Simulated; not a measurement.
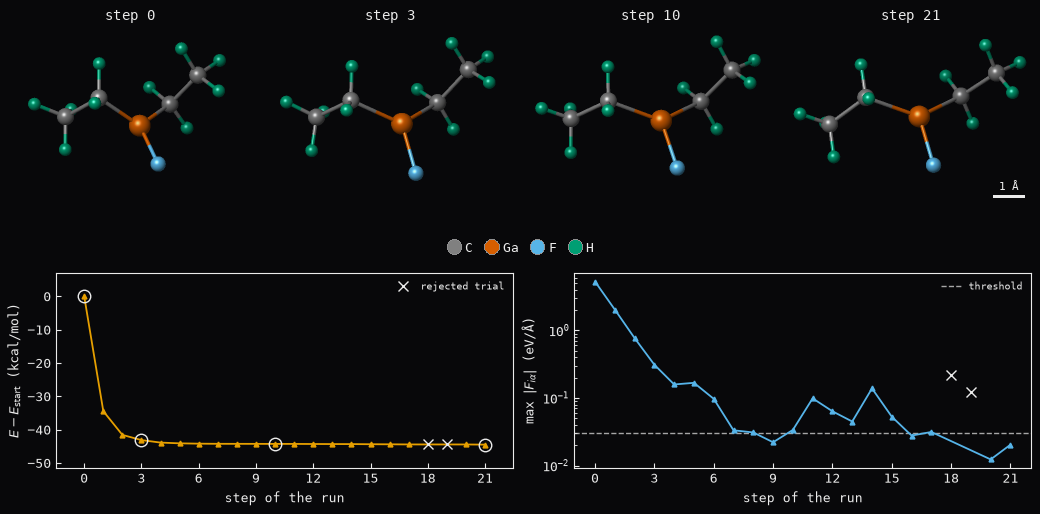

Frames of a relaxation of C4H10FGa (coarse preliminary run), marked on the history of the run. A ball-and-stick model, seen from a free direction.

The start comes from a force field.

Computed with RKS PBE-D4/def2-SVP.

Input file:
```yaml
crystal:
  periodic: [false, false, false]
  atoms:
    - {symbol: C, position_ang: [-1.307200, 1.719400, -0.685500]}
    - {symbol: C, position_ang: [-1.057200, 0.327900, -1.092900]}
    - {symbol: Ga, position_ang: [0.543300, -0.052300, -0.600700]}
    - {symbol: F, position_ang: [1.861100, 0.461000, -1.516500]}
    - {symbol: C, position_ang: [0.993600, -0.336200, 1.118900]}
    - {symbol: C, position_ang: [0.976700, -1.825100, 1.008100]}
    - {symbol: H, position_ang: [-0.606300, 2.448200, -1.188300]}
    - {symbol: H, position_ang: [-2.348600, 2.050200, -1.014600]}
    - {symbol: H, position_ang: [-1.259000, 1.891700, 0.445300]}
    - {symbol: H, position_ang: [-1.759400, -0.358700, -0.564400]}
    - {symbol: H, position_ang: [-1.151600, 0.212500, -2.171400]}
    - {symbol: H, position_ang: [0.248200, 0.006100, 1.891200]}
    - {symbol: H, position_ang: [1.945900, 0.042400, 1.448400]}
    - {symbol: H, position_ang: [1.704200, -2.146200, 0.275700]}
    - {symbol: H, position_ang: [1.214900, -2.320900, 1.993000]}
    - {symbol: H, position_ang: [-0.021500, -2.142500, 0.697700]}
basis:
  gaussian: {orbitals: def2-SVP}
hamiltonian: {xc: pbe, dispersion: d4}
relax: {f_tol: 0.03, max_steps: 200}
```

Command:
```bash
dft run in.yaml --threads 4 --pin off --events-out ev --progress --plain --max-ram 11315MiB
```

Question: Describe the path.

Answer: H16 moves most after the best rigid fit: 0.96 Å. Largest moves by element: H 0.96 Å, C 0.62 Å, F 0.32 Å, Ga 0.30 Å. Among the contacts that change: C2–Ga3 1.717 → 1.983 Å, Ga3–C5 1.800 → 1.983 Å, Ga3–F4 1.685 → 1.794 Å, C1–C2 1.471 → 1.538 Å. Bond angles that change, for instance: Ga3–C5–C6 94.8° → 112.6°, C2–Ga3–C5 122.8° → 137.0°, Ga3–C5–H13 117.3° → 106.0°. Over 19 accepted moves (21 points after the start) the energy falls by 44.4 kcal/mol. Largest force component: 5.3 eV/Å at the start, 0.02 eV/Å at the end. The line search rejected the trial steps at points 18, 19 of the run, counted from 0. The forces were under the threshold at step 9 (counted from 0), but the run went on from there. The run took 50 s on 4 threads of Arm Neoverse V2, with other jobs on the host. From step 0 to 3: H atoms move most (0.46 Å), energy −43.1 kcal/mol. From step 3 to 10: H16 moves most (0.46 Å), energy −1.14 kcal/mol. From step 10 to 21: H atoms move most (0.49 Å), energy −0.21 kcal/mol.
